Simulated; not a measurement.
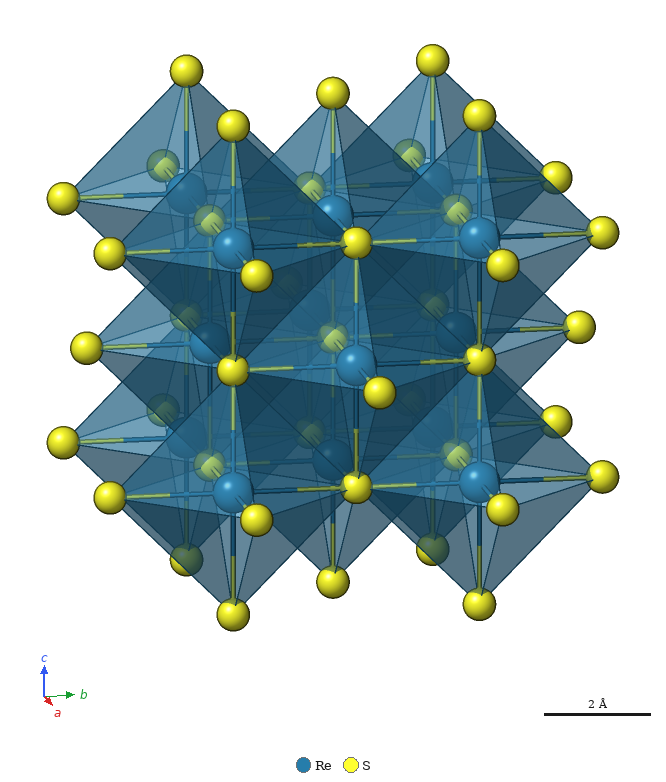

Fig. 1: The structure as given in the input (polyhedral view of the cell 4 times as large as that of the calculation, set on its symmetry axes, seen slightly off an axis; polyhedra are completed across the faces of the cell). An atom can appear more than once, as a periodic image.

**Run report: ReS, single-point calculation**

- system: ReS (Fm-3m, 2 atoms in the cell)
- method: DFT r2SCAN, scalar-relativistic, plane waves, PAW, spin-polarised

The structure was built on a prototype by a generator; it need not be a known phase. Figures and captions count atoms from 1; the log counts them from 0 in places.

### What the program printed
```
Engine: dft, x86_64-unknown-linux-gnu
Pseudopotentials: kind: paw
Pseudopotential: Re, paw, valence charge 15, recommended cutoff 500 eV (meta_gga), Re.paw
Pseudopotential: S, paw, valence charge 6, recommended cutoff 500 eV (meta_gga), S.paw
Functional definition: r2SCAN
  parameter k0 = 0.174
  parameter k1 = 0.065
  parameter a1 = 4.9479
  exchange = r2scan_x(k0 = k0, k1 = k1, a1 = a1)
  correlation = r2scan_c
Crystal: 2 atoms, lattice volume = 26.522 Å³
Basis set: ecut = 500 eV, 645 PW (Γ), exchange–correlation on 100×100×100 points (64 copies of the dense FFT grid, shifted against one another)
Bands: 16, of which v1, the nominal top of the filled ones, is band 11 counted from 1 (10 counted from 0)
Symmetry: 48 space group operations
Space group: Fm-3m (ITA 225), of the structure as read, at distance tolerance 3.0e-5 Å
Magnetic group: BNS 225.116 (UNI 1618), of the structure as read, at distance tolerance 3.0e-5 Å
k-points: 16 of 216
Non-local potential: Re, projectors of the file, l = 0: 3, l = 1: 2, l = 2: 2, l = 3: 1
Non-local potential: S, projectors of the file, l = 0: 2, l = 1: 2, l = 2: 2
PAW form: soft (Blöchl's): semilocal exchange-correlation on the pseudo side does not see the compensation charge
PAW frozen core: Re, regenerated for the run's functional (the file was generated under x = pbe(κ = 0.804, μ = 0.2195149727645171), c = pbe(β = 0.06672455060314922))
PAW frozen core: S, regenerated for the run's functional (the file was generated under x = pbe(κ = 0.804, μ = 0.2195149727645171), c = pbe(β = 0.06672455060314922))
PAW one-centre angular grid: Re, 590 points (default); XC on 160 Gauss nodes
PAW one-centre angular grid: S, 302 points (default); XC on 160 Gauss nodes
Initial density: superposition of atomic densities (chi_scale 0.1, normalization cell)
Starting moments: Σ|m| = 2 μB on 1 of 2 sites
Initial wavefunctions: pseudopotential atomic-orbital guess
Functional: x = r2scan, c = r2scan; τ floored in thin density (d = 2e-4 eV/Å³)
iter 1 solved again at ethr=4.97e-4 eV; its pass at ethr=3.10e-3 eV (dr2=1.04e-1 eV) is discarded
SCF iter   1: F=-11784.354243 eV  HF=-11783.914052 eV  |F-HF|=4.40e-1  |Δ(HF+E_count)|=         —  Δρ=5.22e-2 (↑5.22e-2 ↓4.76e-2)  dr2=1.03e-1  dr2_τ=6.56e-2  dr2_m=5.31e-1  M=1.420 μB ∫|m|=1.423 μB  β_m=0.30  ethr=4.97e-4  ⟨swp⟩=1.0  Hψ=3996  notcnv=0
preconditioner: auto → none  [metal: Δε(μ)=0.019 eV  Ē_g=12.159 eV  σ=0.100 eV  W_gap=0.11  n_scr=8 (ndim 8)  ℏωp=26.0 eV  f_vac=0.000  D(μ)=2.35/eV (n_scr^D=26)  sad-step TF]
SCF iter   2: F=-11784.386271 eV  HF=-11784.209663 eV  |F-HF|=1.77e-1  |Δ(HF+E_count)|=   2.96e-1  Δρ=3.87e-2 (↑3.87e-2 ↓3.43e-2)  dr2=7.32e-2  dr2_τ=8.85e-3  dr2_m=2.75e-1  M=1.422 μB ∫|m|=1.425 μB  β_m=0.30  ethr=4.92e-4  ⟨swp⟩=2.6  Hψ=1018  notcnv=0  κ⁻¹=1.0e0(r=1)
SCF iter   3: F=-11784.401112 eV  HF=-11784.329280 eV  |F-HF|=7.18e-2  |Δ(HF+E_count)|=   1.20e-1  Δρ=2.46e-2 (↑2.46e-2 ↓2.42e-2)  dr2=1.84e-3  dr2_τ=4.77e-3  dr2_m=1.44e-1  M=1.405 μB ∫|m|=1.411 μB  β_m=0.30  ethr=3.48e-4  ⟨swp⟩=2.2  Hψ=1019  notcnv=0  κ⁻¹=1.6e-2(r=2)
SCF iter   4: F=-11784.407055 eV  HF=-11784.367175 eV  |F-HF|=3.99e-2  |Δ(HF+E_count)|=   3.79e-2  Δρ=1.81e-2 (↑1.79e-2 ↓1.81e-2)  dr2=8.61e-4  dr2_τ=2.56e-3  dr2_m=7.78e-2  M=1.390 μB ∫|m|=1.398 μB  β_m=0.30  ethr=8.76e-6  ⟨swp⟩=2.0  Hψ=1010  notcnv=0  κ⁻¹=3.9e-3(r=3)
SCF iter   5: F=-11784.410342 eV  HF=-11784.387935 eV  |F-HF|=2.24e-2  |Δ(HF+E_count)|=   2.08e-2  Δρ=1.34e-2 (↑1.31e-2 ↓1.34e-2)  dr2=1.87e-4  dr2_τ=1.40e-3  dr2_m=4.23e-2  M=1.377 μB ∫|m|=1.386 μB  β_m=0.30  ethr=4.10e-6  ⟨swp⟩=2.0  Hψ=986  notcnv=0  κ⁻¹=1.4e-3(r=4)
SCF iter   6: F=-11784.412304 eV  HF=-11784.399579 eV  |F-HF|=1.27e-2  |Δ(HF+E_count)|=   1.16e-2  Δρ=9.81e-3 (↑9.74e-3 ↓9.81e-3)  dr2=2.41e-6  dr2_τ=7.69e-4  dr2_m=2.32e-2  M=1.366 μB ∫|m|=1.376 μB  β_m=0.30  ethr=8.90e-7  ⟨swp⟩=2.0  Hψ=1009  notcnv=0  κ⁻¹=3.0e-6(r=5)
SCF iter   7: F=-11784.413473 eV  HF=-11784.406179 eV  |F-HF|=7.29e-3  |Δ(HF+E_count)|=   6.60e-3  Δρ=7.28e-3 (↑7.27e-3 ↓7.28e-3)  dr2=4.07e-6  dr2_τ=4.15e-4  dr2_m=1.29e-2  M=1.356 μB ∫|m|=1.368 μB  β_m=1.20  ethr=1.15e-8  ⟨swp⟩=3.0  Hψ=1219  notcnv=0
Mixer restart at iter 7: flushing history
spin-set hold released at iteration 7 (site moments contracting): the magnetisation degrees of freedom join the quasi-Newton model from the next iteration; the mixer history was flushed
SCF iter   8: F=-11784.415264 eV  HF=-11784.415394 eV  |F-HF|=1.30e-4  |Δ(HF+E_count)|=   9.21e-3  Δρ=8.13e-4 (↑5.17e-4 ↓8.13e-4)  dr2=1.63e-5  dr2_τ=1.05e-4  dr2_m=1.03e-4  M=1.331 μB ∫|m|=1.347 μB  β_m=1.20  ethr=1.15e-8  ⟨swp⟩=4.1  Hψ=1431  notcnv=0  κ⁻¹=1.0e0(r=1)
SCF iter   9: F=-11784.415463 eV  HF=-11784.415513 eV  |F-HF|=5.00e-5  |Δ(HF+E_count)|=   1.19e-4  Δρ=4.70e-4 (↑3.00e-4 ↓4.70e-4)  dr2=1.59e-5  dr2_τ=4.30e-6  dr2_m=2.56e-5  M=1.320 μB ∫|m|=1.336 μB  β_m=1.20  ethr=1.15e-8  ⟨swp⟩=3.0  Hψ=1207  notcnv=0  κ⁻¹=1.0e-2(r=2)
SCF iter  10: F=-11784.415565 eV  HF=-11784.415523 eV  |F-HF|=4.12e-5  |Δ(HF+E_count)|=   1.06e-5  Δρ=3.70e-4 (↑3.29e-4 ↓3.70e-4)  dr2=1.68e-5  dr2_τ=3.49e-6  dr2_m=1.42e-5  M=1.309 μB ∫|m|=1.325 μB  β_m=1.20  ethr=1.15e-8  ⟨swp⟩=3.5  Hψ=1131  notcnv=0  κ⁻¹=3.7e-4(r=3)
SCF iter  11: F=-11784.415619 eV  HF=-11784.415565 eV  |F-HF|=5.45e-5  |Δ(HF+E_count)|=   4.14e-5  Δρ=3.18e-4 (↑3.05e-4 ↓3.18e-4)  dr2=1.70e-5  dr2_τ=2.11e-6  dr2_m=7.52e-6  M=1.301 μB ∫|m|=1.317 μB  β_m=1.20  ethr=1.15e-8  ⟨swp⟩=2.1  Hψ=866  notcnv=0  κ⁻¹=5.1e-5(r=4)
SCF iter  12: F=-11784.415677 eV  HF=-11784.415662 eV  |F-HF|=1.54e-5  |Δ(HF+E_count)|=   9.72e-5  Δρ=1.97e-4 (↑1.67e-4 ↓1.97e-4)  dr2=8.40e-6  dr2_τ=1.97e-7  dr2_m=3.67e-7  M=1.286 μB ∫|m|=1.301 μB  β_m=1.20  ethr=1.15e-8  ⟨swp⟩=3.6  Hψ=1159  notcnv=0  κ⁻¹=1.3e-5(r=5)
SCF iter  13: F=-11784.415683 eV  HF=-11784.415683 eV  |F-HF|=3.30e-7  |Δ(HF+E_count)|=   2.12e-5  Δρ=3.38e-5 (↑3.25e-5 ↓3.38e-5)  dr2=2.99e-7  dr2_τ=1.23e-8  dr2_m=2.42e-8  M=1.280 μB ∫|m|=1.295 μB  β_m=1.20  ethr=1.15e-8  ⟨swp⟩=2.1  Hψ=856  notcnv=0  κ⁻¹=4.7e-6(r=6)
SCF iter  14: F=-11784.415683 eV  HF=-11784.415683 eV  |F-HF|=5.75e-8  |Δ(HF+E_count)|=   3.95e-7  Δρ=5.71e-6 (↑5.71e-6 ↓5.31e-6)  dr2=4.24e-9  dr2_τ=1.03e-9  dr2_m=3.04e-9  M=1.279 μB ∫|m|=1.294 μB  β_m=1.20  ethr=4.76e-10  ⟨swp⟩=3.1  Hψ=1900  notcnv=0  κ⁻¹=3.9e-6(r=7)
SCF iter  15: F=-11784.415683 eV  HF=-11784.415683 eV  |F-HF|=6.74e-8  |Δ(HF+E_count)|=   5.88e-8  Δρ=3.04e-6 (↑3.04e-6 ↓2.68e-6)  dr2=1.77e-9  dr2_τ=2.41e-10  dr2_m=1.48e-10  M=1.279 μB ∫|m|=1.295 μB  β_m=1.20  ethr=2.02e-11  ⟨swp⟩=4.1  Hψ=1491  notcnv=0  κ⁻¹=3.1e-8(r=8)
SCF iter  16: F=-11784.415683 eV  HF=-11784.415683 eV  |F-HF|=5.34e-9  |Δ(HF+E_count)|=   9.02e-8  Δρ=7.65e-7 (↑7.65e-7 ↓7.40e-7)  dr2=9.32e-11  dr2_τ=2.07e-11  dr2_m=7.20e-11  M=1.279 μB ∫|m|=1.295 μB  ethr=8.41e-12  ⟨swp⟩=4.7  Hψ=1874  notcnv=0
SCF 1 converged in 16 iterations: F = -11784.415683 eV  dr2 = 9.32e-11
  greatest PAW one-centre occupation: 1.000 electrons in one spin orbital (limit 2), on the Re atom at site 0 (counted from 0), in its partial waves of l = 0
```

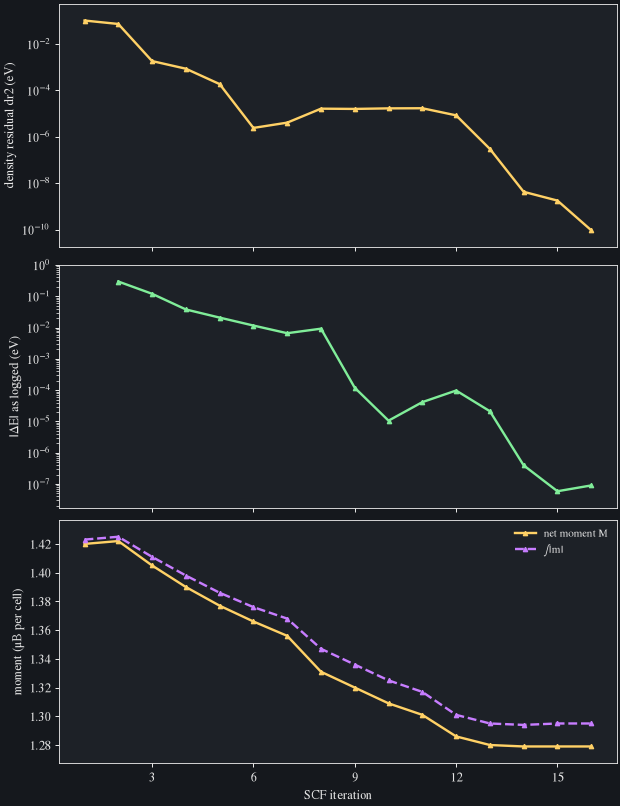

Fig. 2: Convergence of the self-consistent field: density residual dr2, size of the energy change and magnetic moment against the SCF iteration. The residual comes down, with one marked jump up, by a factor of about 4, at step 8. The net moment goes from 1.4 to 1.3 μB per cell.

```
this state was not tested for a lower state beside it, because the mixer in use, unlike msr1, does not test its closes by its own steps (another_mixer; see scf.mixing.algorithm and scf.lower_state_search)
SCF converged after 16 iterations
Magnetization: 1.2794 μB (11.1397 up, 9.8603 down)
Absolute magnetization: 1.2950 μB (∫|ρ↑−ρ↓|, with the PAW one-centre terms)
Spin contamination: 0.0120 ħ² per cell (⟨S²⟩ above its minimum at these occupations)
Per-site moments (μB) at R_I (Å): [(0.91853664373836, 0.9763715813775), (0.04052412792529468, 0.9763715813775)]
Free energy (F): -11784.415683 eV
Harris-Foulkes:  -11784.415683 eV  (|F-HF|=5.34e-9)
Internal energy: -11784.407275 eV  (E = F + TS)
E sigma→0 (E₀):  -11784.411479 eV
Entropy (-TS):   -0.008408 eV (-4.204 meV/atom)
Fermi energy:    20.548361 eV
--- Per-component energies (eV) ---
  E_band       = -80.676228
  E_kinetic    = 663.143174
  E_local      = -997.149599  (includes V_loc(G=0)·N_el)
  E_nonlocal   = 82.033157
  E_hartree    = 368.870536
  E_xc         = -481.583523
  E_vxc        = -439.900785  (∫ρ·V_xc dr)
  E_paw        = -9300.829567  (= ΣΔE_a)
  E_vpaw       = -149.065501  (= ΣTr[D̂ρ^β])
  E_aug_tail   = -0.000035  (compensation charges beyond the density's cutoff)
  E_vtau       = 22.522282  (kinetic-family band-sum trace: ∫τ·v_τ [+ j·A + Jᵃ·Aᵃ] dr)
  E_ewald      = -2118.310780
  E_core_change = -0.580637  (= ΣΔE_core)
  E_smearing   = -0.008408  (= −TS)
  E_closure    = 0.000000  (closes the sum)
  Σ components = -11784.415683   (vs F -11784.415683, Δ=0.00e0)
--- Forces (eV/Å), atoms counted from 1 ---
  atom   1  Re    -0.00000000     0.00000000     0.00000000
  atom   2  S      0.00000000     0.00000000    -0.00000000
  max |Σ_I F_I| component: 3.55e-30 eV/Å
--- Stress (GPa, compression-positive) ---
       32.895993       0.000000      -0.000000
        0.000000      32.895993      -0.000000
       -0.000000      -0.000000      32.895993
  P = ⅓ Tr σ = 32.8960 GPa (328.960 kbar)
--- Band table (eV; the first three rows and the last of 32) ---
  k-point 0 ↑: bands = ["-61.8142", "-23.3124", "-23.3124", "-23.3124", "1.7159", "16.4865", "16.4865", "16.4865", "17.1094", "17.1094", "17.1094", "17.3176", "17.3176", "24.6443", "29.8891", "34.6309"]
  k-point 1 ↑: bands = ["-61.8119", "-23.3707", "-23.3191", "-23.3191", "2.2687", "14.0754", "14.6124", "14.6124", "17.1538", "17.1538", "18.0714", "20.4764", "20.4764", "26.3850", "30.2593", "32.9602"]
  k-point 2 ↑: bands = ["-61.8070", "-23.4853", "-23.3324", "-23.3324", "3.6747", "11.0805", "13.0434", "13.0434", "18.5731", "18.5731", "19.1409", "24.1336", "24.1336", "25.5537", "29.4133", "29.4133"]
  k-point 15 ↓: bands = ["-61.1481", "-22.5829", "-22.5239", "-22.4986", "4.0785", "12.6562", "13.1076", "13.4370", "18.3103", "20.4761", "21.2032", "21.9977", "22.3900", "27.2487", "30.5714", "31.5781"]
--- Löwdin populations: 2 sites ---
  site symbol       q [e]    m [muB]
     0     Re     14.8437     1.2514
     1      S      5.9040     0.0378
  spilling = 0.012014 (of n_electrons = 21.000000)
```

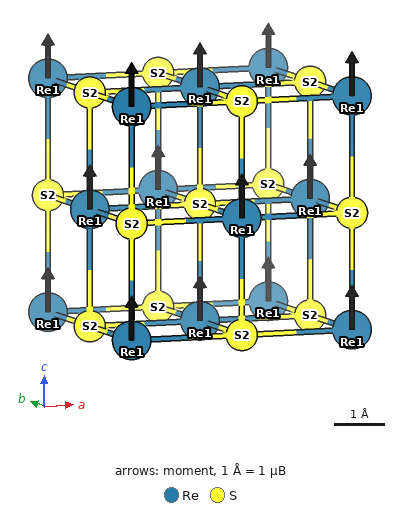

Fig. 3: Magnetic moments of the sites as black arrows (ball-and-stick view of the cell 4 times as large as that of the calculation, set on its symmetry axes, seen slightly off an axis; atoms are numbered from 1 in the order of the input); small moments hardly show. The run is collinear, so the axis drawn is arbitrary. Site moments: Re1 (0.92 μB). They are counted near the atoms and needn't add up to the moment of the cell.

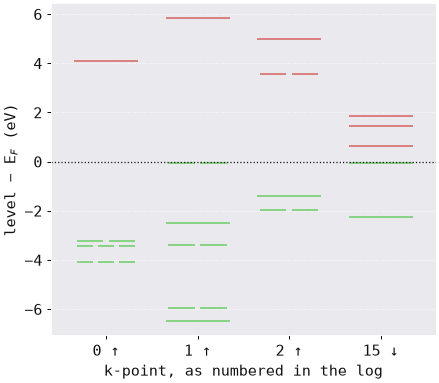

Fig. 4: Kohn–Sham levels near the Fermi level (dotted) at the few k-points that the log prints; levels within 0.02 eV of each other stand side by side. The system is metallic on the full mesh.

The run was set up as follows.

### Input file
```yaml
crystal:
  lattice:
    - [0.0, 2.3669614094, 2.3669614094]
    - [2.3669614094, 0.0, 2.3669614094]
    - [2.3669614094, 2.3669614094, 0.0]
  atoms:
    - { symbol: Re, position: [0.0, 0.0, 0.0], spin: 2.0 }
    - { symbol: S, position: [0.5, 0.5, 0.5] }
basis:
  ecutwfc: 500
kpoints:
  mp_grid: { grid: [6, 6, 6] }
hamiltonian:
  xc: r2scan
scf:
  occupations: { method: gaussian, width: 0.1 }
  lower_state_search: "off"
output:
  forces: true
  stress: true
  eigenvalues: true
  populations: true
magnetization:
  spin_polarized: true
```

Launched with:
```bash
dft run input.yaml --threads 1 --pin off --max-ram 2560MiB --backend cpu --events-out ev --progress --plain --runs-dir out
```

### Summary

| quantity | value |
| --- | --- |
| outcome | converged |
| space group (tolerance 0.01 Å) | Fm-3m (225) |
| electrons treated | 21 |
| free energy | −11784.4157 eV |
| Fermi energy | 20.548 eV |
| gap on the k-point mesh | none (metallic) |
| net moment of the cell | 1.28 μB |
| integrated absolute moment | 1.30 μB |
| pressure | 32.90 GPa |
| largest force (length of the vector) | under 0.001 eV/Å |
| hardware | 1 thread of Oxide Virtual Turin-like (Zen 5), 32 GiB of memory available, shared host |
| wall time | 8.2 s |
| peak memory | 0.4 GiB |

### Remarks

The electronic state found may not be the lowest one. The program warns: the state was not tested for a lower one. Spin–orbit coupling is left out, which matters for Re. The cell is under a pressure of 33 GPa at this level, so it is not at its equilibrium volume.
